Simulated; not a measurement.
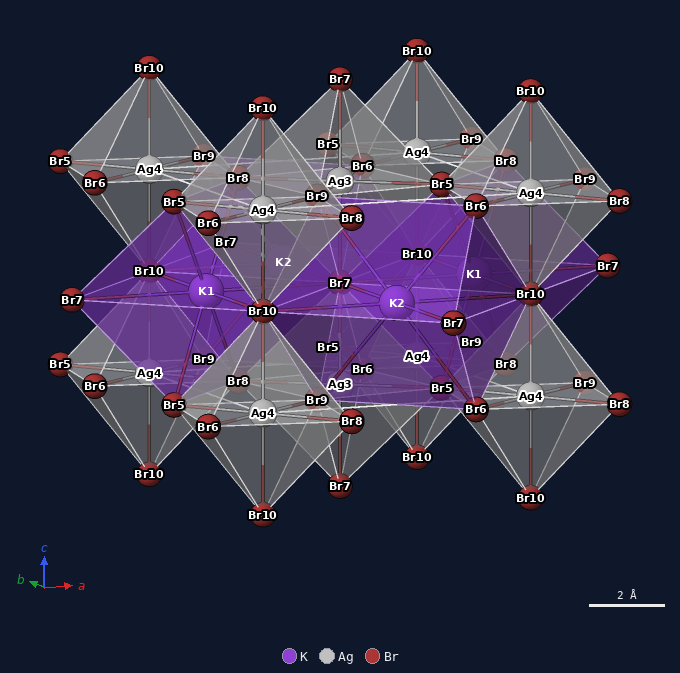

The structure as given in the input (polyhedral view of the cell of the calculation, seen slightly off an axis; polyhedra are completed across the faces of the cell; atoms are numbered from 1 in the order of the input). An atom can appear more than once, as a periodic image.

# Two runs on KAgBr3

System: KAgBr3 (P4/mbm, 10 atoms in the cell).
Method of run 1: DFT PBE, scalar-relativistic, plane waves, PAW, spin-polarised.

The structure was made by a generator, so it may or may not be a known phase. Text and figures count atoms from 1; the logs count them from 0 in places.

Input, run 1:
```yaml
crystal:
  lattice:
    - [7.77159993, 0.0, 0.0]
    - [0.0, 7.77159993, 0.0]
    - [0.0, 0.0, 5.49535101]
  atoms:
    - { symbol: K, position: [0.0, 0.5, 0.5] }
    - { symbol: K, position: [0.5, 0.0, 0.5] }
    - { symbol: Ag, position: [0.5, 0.5, 0.0], spin: 1.0 }
    - { symbol: Ag, position: [0.0, 0.0, 0.0], spin: 1.0 }
    - { symbol: Br, position: [0.79198718, 0.29198718, 0.0] }
    - { symbol: Br, position: [0.70801282, 0.79198718, 0.0] }
    - { symbol: Br, position: [0.5, 0.5, 0.5] }
    - { symbol: Br, position: [0.20801282, 0.70801282, 0.0] }
    - { symbol: Br, position: [0.29198718, 0.20801282, 0.0] }
    - { symbol: Br, position: [0.0, 0.0, 0.5] }
basis:
  ecutwfc: 420
kpoints:
  mp_grid: { grid: [2, 2, 4] }
hamiltonian:
  xc: pbe
scf:
  occupations: { method: gaussian, width: 0.1 }
  lower_state_search: "off"
output:
  forces: true
  stress: true
  eigenvalues: true
  populations: true
magnetization:
  spin_polarized: true
```

Command:
```bash
dft run input.yaml --threads 1 --pin off --max-ram 2560MiB --backend cpu --events-out ev --progress --plain --runs-dir out
```

Hardware: 1 thread of Arm Neoverse N1, 54 GiB of memory available, shared host.

Output, shortened to warnings, some set-up lines, iterations and results (run 1):
```
WARN: the starting moments were not kept: the SCF closed with an absolute magnetisation of 1.1e-5 μB, where they sum to 2 μB in size (2 sites). That is at most 0.1 of that sum. Measured as dr2_m measures the in/out step, that magnetisation stands 8.6e-12 eV from none, at or under the dr2_threshold of 1.0e-7 eV: it is no larger than a step whose dr2_m would equal this threshold. The system may …
Basis set: ecut = 420 eV, 6455 PW (Γ), exchange–correlation on 108×108×80 points (8 copies of the dense FFT grid, shifted against one another)
Symmetry: 16 space group operations
k-points: 9 of 16
Initial density: superposition of atomic densities (chi_scale 0.1, normalization cell, long waves kept (reshape's long-wave potential 0.01 eV rms))
[...]
SCF iter   1: F=—  HF=-34966.482161 eV  |F-HF|=—  |Δ(HF+E_count)|=         —  Δρ=3.40e-2 (↑1.92e-2 ↓3.40e-2)  dr2=5.82e0  dr2_m=1.36e0  M=0.233 μB ∫|m|=0.254 μB  β_m=0.30  …
SCF iter   2: F=—  HF=-34965.202636 eV  |F-HF|=—  |Δ(HF+E_count)|=    1.28e0  Δρ=1.95e-2 (↑1.63e-2 ↓1.95e-2)  dr2=2.22e0  dr2_m=6.99e-1  M=0.172 μB ∫|m|=0.199 μB  β_m=0.30  …
SCF iter   3: F=—  HF=-34964.440626 eV  |F-HF|=—  |Δ(HF+E_count)|=   7.62e-1  Δρ=1.32e-2 (↑1.32e-2 ↓9.88e-3)  dr2=5.24e-1  dr2_m=3.63e-1  M=0.144 μB ∫|m|=0.163 μB  β_m=0.30  …
SCF iter   4: F=—  HF=-34964.268202 eV  |F-HF|=—  |Δ(HF+E_count)|=   1.72e-1  Δρ=8.99e-3 (↑7.77e-3 ↓8.99e-3)  dr2=8.04e-2  dr2_m=1.97e-1  M=0.121 μB ∫|m|=0.138 μB  β_m=0.30  …
SCF iter   5: F=—  HF=-34964.267864 eV  |F-HF|=—  |Δ(HF+E_count)|=   3.38e-4  Δρ=6.23e-3 (↑6.23e-3 ↓5.75e-3)  dr2=1.85e-2  dr2_m=1.07e-1  M=0.094 μB ∫|m|=0.108 μB  β_m=0.30  …
[... 5 lines ...]
SCF iter  11: F=—  HF=-34964.289381 eV  |F-HF|=—  |Δ(HF+E_count)|=   3.98e-6  Δρ=2.42e-5 (↑2.25e-5 ↓2.42e-5)  dr2=6.54e-7  dr2_m=1.58e-6  M=0.002 μB ∫|m|=0.003 μB  β_m=0.81  …
SCF iter  12: F=—  HF=-34964.289384 eV  |F-HF|=—  |Δ(HF+E_count)|=   2.82e-6  Δρ=9.43e-6 (↑8.85e-6 ↓9.43e-6)  dr2=2.33e-7  dr2_m=2.21e-7  M=0.001 μB ∫|m|=0.001 μB  β_m=0.78  …
SCF iter  13: F=-34964.289384 eV  HF=-34964.289384 eV  |F-HF|=2.08e-8  |Δ(HF+E_count)|=   4.08e-7  Δρ=1.94e-6 (↑1.70e-6 ↓1.94e-6)  dr2=1.01e-8  dr2_m=8.73e-9  M=0.000 μB …
SCF iter  14: F=-34964.289384 eV  HF=-34964.289384 eV  |F-HF|=7.93e-10  |Δ(HF+E_count)|=   2.78e-8  Δρ=1.76e-7 (↑1.76e-7 ↓1.64e-7)  dr2=4.64e-10  dr2_m=2.44e-11  M=0.000 μB …
SCF 1 converged in 14 iterations: F = -34964.289384 eV  dr2 = 4.64e-10
SCF converged after 14 iterations
Magnetization: 0.0000 μB (49.0000 up, 49.0000 down)
Absolute magnetization: 0.0000 μB (∫|ρ↑−ρ↓|, with the PAW one-centre terms)
Spin contamination: 0.0000 ħ² per cell (⟨S²⟩ above its minimum at these occupations)
Per-site moments (μB) at R_I (Å): [(-2.6793656279083573e-8, 1.4744473517030947), (-2.6793656196076627e-8, 1.4744473517030947), (5.757518320651501e-7, 1.1334161458125), (5.757518321246861e-7, 1.1334161458125), (1.4889708081533285e-6, 1.1492899926856064), (1.48897080805776e-6, 1.1492899926856064), …
Free energy (F): -34964.289384 eV
Harris-Foulkes:  -34964.289384 eV  (|F-HF|=7.93e-10)
Internal energy: -34964.269965 eV  (E = F + TS)
E sigma→0 (E₀):  -34964.279675 eV
Entropy (-TS):   -0.019419 eV (-1.942 meV/atom)
Fermi energy:    2.690625 eV
--- Per-component energies (eV) ---
  E_band       = -1280.756094
  E_kinetic    = 2351.704126
  E_local      = -11102.239800  (includes V_loc(G=0)·N_el)
  E_nonlocal   = 609.326367
  E_hartree    = 4611.995045
  E_xc         = -2219.906036
  E_vxc        = -1411.485481  (∫ρ·V_xc dr)
  E_paw        = -22849.131623  (= ΣΔE_a)
  E_vpaw       = -952.052029  (= ΣTr[D̂ρ^β])
  E_aug_tail   = 0.000633  (compensation charges beyond the density's cutoff)
  E_ewald      = -6366.018677
  E_smearing   = -0.019419  (= −TS)
  E_closure    = 0.000000  (closes the sum)
  Σ components = -34964.289384   (vs F -34964.289384, Δ=0.00e0)
--- Forces (eV/Å), atoms counted from 1 ---
  atom   1  K      0.00000000    -0.00000000     0.00000000
  atom   2  K     -0.00000000     0.00000000     0.00000000
  atom   3  Ag     0.00000000    -0.00000000     0.00000000
  atom   4  Ag     0.00000000     0.00000000     0.00000000
  atom   5  Br     0.00469681     0.00469681     0.00000000
  atom   6  Br    -0.00469681     0.00469681     0.00000000
  atom   7  Br     0.00000000     0.00000000     0.00000000
  atom   8  Br    -0.00469681    -0.00469681     0.00000000
  atom   9  Br     0.00469681    -0.00469681     0.00000000
  atom  10  Br     0.00000000    -0.00000000     0.00000000
  max |Σ_I F_I| component: 3.47e-18 eV/Å
--- Stress (GPa, compression-positive) ---
       -1.420049       0.000000       0.000000
        0.000000      -1.420049       0.000000
        0.000000       0.000000      -1.258638
  P = ⅓ Tr σ = -1.3662 GPa (-13.662 kbar)
--- Löwdin populations: 10 sites ---
  site symbol       q [e]    m [muB]
     0      K      8.2815    -0.0000
     1      K      8.2815    -0.0000
     2     Ag     18.2943     0.0000
     3     Ag     18.2943     0.0000
[...]
```

For run 2 the input was changed thus:
```diff
-    - { symbol: Ag, position: [0.5, 0.5, 0.0], spin: 1.0 }
-    - { symbol: Ag, position: [0.0, 0.0, 0.0], spin: 1.0 }
+    - { symbol: Ag, position: [0.5, 0.5, 0.0] }
+    - { symbol: Ag, position: [0.0, 0.0, 0.0] }
-  populations: true
-magnetization:
-  spin_polarized: true
```

Predict how the results change.

The energy is the same within 0.01 meV per atom. The SCF takes 6 iterations against 14. On the same kind of shared host run 2 took about 0.26 times as long. The two runs start from different initial densities, which also moves the count.

Output, shortened to warnings, some set-up lines, iterations and results (run 2):
```
Basis set: ecut = 420 eV, 6455 PW (Γ), exchange–correlation on 108×108×80 points (8 copies of the dense FFT grid, shifted against one another)
Symmetry: 16 space group operations
k-points: 9 of 16
Initial density: superposition of atomic densities (neutral atoms: chi_scale 0, normalization atom), corrected by the library's trained network
[...]
SCF iter   1: F=—  HF=-34964.284549 eV  |F-HF|=—  |Δ(HF+E_count)|=         —  Δρ=1.82e-3  dr2=8.60e-3  ethr=1.77e-3  ⟨swp⟩=8.1  Hψ=2232  notcnv=0  defer=16
SCF iter   2: F=—  HF=-34964.289937 eV  |F-HF|=—  |Δ(HF+E_count)|=   5.39e-3  Δρ=7.00e-4  dr2=1.36e-3  ethr=8.78e-6  ⟨swp⟩=3.0  Hψ=1121  notcnv=0  defer=19
SCF iter   3: F=—  HF=-34964.289385 eV  |F-HF|=—  |Δ(HF+E_count)|=   5.52e-4  Δρ=1.32e-4  dr2=1.08e-4  ethr=1.39e-6  ⟨swp⟩=2.0  Hψ=919  notcnv=0  defer=11
SCF iter   4: F=—  HF=-34964.289362 eV  |F-HF|=—  |Δ(HF+E_count)|=   2.31e-5  Δρ=8.39e-5  dr2=2.35e-5  ethr=1.10e-7  ⟨swp⟩=2.0  Hψ=927  notcnv=0  defer=11
SCF iter   5: F=—  HF=-34964.289385 eV  |F-HF|=—  |Δ(HF+E_count)|=   2.25e-5  Δρ=1.59e-5  dr2=1.39e-6  ethr=2.40e-8  ⟨swp⟩=2.0  Hψ=927  notcnv=0  defer=11
SCF iter   6: F=-34964.289384 eV  HF=-34964.289384 eV  |F-HF|=5.98e-8  |Δ(HF+E_count)|=   3.44e-7  Δρ=5.43e-6  dr2=8.42e-8  ethr=1.02e-10  ⟨swp⟩=11.8  Hψ=2945  notcnv=0
SCF 1 converged in 6 iterations: F = -34964.289384 eV  dr2 = 8.42e-8
SCF converged after 6 iterations
Free energy (F): -34964.289384 eV
Harris-Foulkes:  -34964.289384 eV  (|F-HF|=5.98e-8)
Internal energy: -34964.269966 eV  (E = F + TS)
E sigma→0 (E₀):  -34964.279675 eV
Entropy (-TS):   -0.019418 eV (-1.942 meV/atom)
Fermi energy:    2.690629 eV
--- Per-component energies (eV) ---
  E_band       = -1280.750868
  E_kinetic    = 2351.703485
  E_local      = -11102.221324  (includes V_loc(G=0)·N_el)
  E_nonlocal   = 609.323097
  E_hartree    = 4611.978324
  E_xc         = -2219.906681
  E_vxc        = -1411.486280  (∫ρ·V_xc dr)
  E_paw        = -22849.128823  (= ΣΔE_a)
  E_vpaw       = -952.049382  (= ΣTr[D̂ρ^β])
  E_aug_tail   = 0.000633  (compensation charges beyond the density's cutoff)
  E_ewald      = -6366.018677
  E_smearing   = -0.019418  (= −TS)
  E_closure    = 0.000000  (closes the sum)
  Σ components = -34964.289384   (vs F -34964.289384, Δ=0.00e0)
--- Forces (eV/Å), atoms counted from 1 ---
  atom   1  K      0.00000000    -0.00000000     0.00000000
  atom   2  K      0.00000000     0.00000000     0.00000000
  atom   3  Ag     0.00000000     0.00000000     0.00000000
  atom   4  Ag     0.00000000     0.00000000     0.00000000
  atom   5  Br     0.00470254     0.00470254     0.00000000
  atom   6  Br    -0.00470254     0.00470254     0.00000000
  atom   7  Br    -0.00000000     0.00000000     0.00000000
  atom   8  Br    -0.00470254    -0.00470254     0.00000000
  atom   9  Br     0.00470254    -0.00470254     0.00000000
  atom  10  Br    -0.00000000    -0.00000000     0.00000000
  max |Σ_I F_I| component: 1.39e-17 eV/Å
--- Stress (GPa, compression-positive) ---
       -1.420124       0.000000       0.000000
        0.000000      -1.420124       0.000000
        0.000000       0.000000      -1.258791
  P = ⅓ Tr σ = -1.3663 GPa (-13.663 kbar)
```

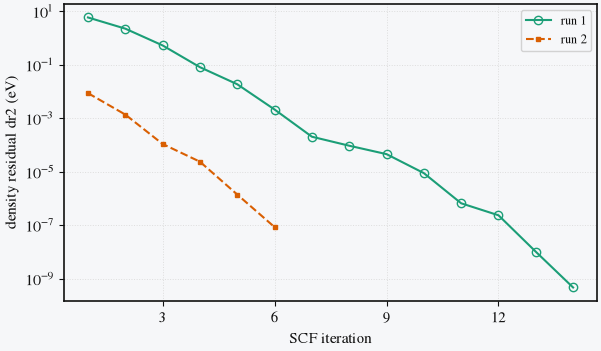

Convergence of the two runs: density residual dr2 against the SCF iteration. Run 1 takes 14 iterations in all, and run 2 takes 6.

The two runs side by side:

```csv
quantity,run 1,run 2
outcome,converged,converged
free energy per atom (eV),−3496.4289,−3496.4289
"energy per atom, smearing taken to zero (eV)",−3496.4280,−3496.4280
gap on the mesh (eV),0.00,0.00
net moment of the cell (μB),0.00,–
absolute moment of the cell (μB),0.00,–
pressure (GPa),−1.37,−1.37
largest force (eV/Å),0.007,0.007
SCF iterations,14,6
irreducible k-points,9,9
plane waves at Γ,6455,6455
wall time (shared host),84 s,22 s
```

For run 1: Warnings: some starting moments were not kept.
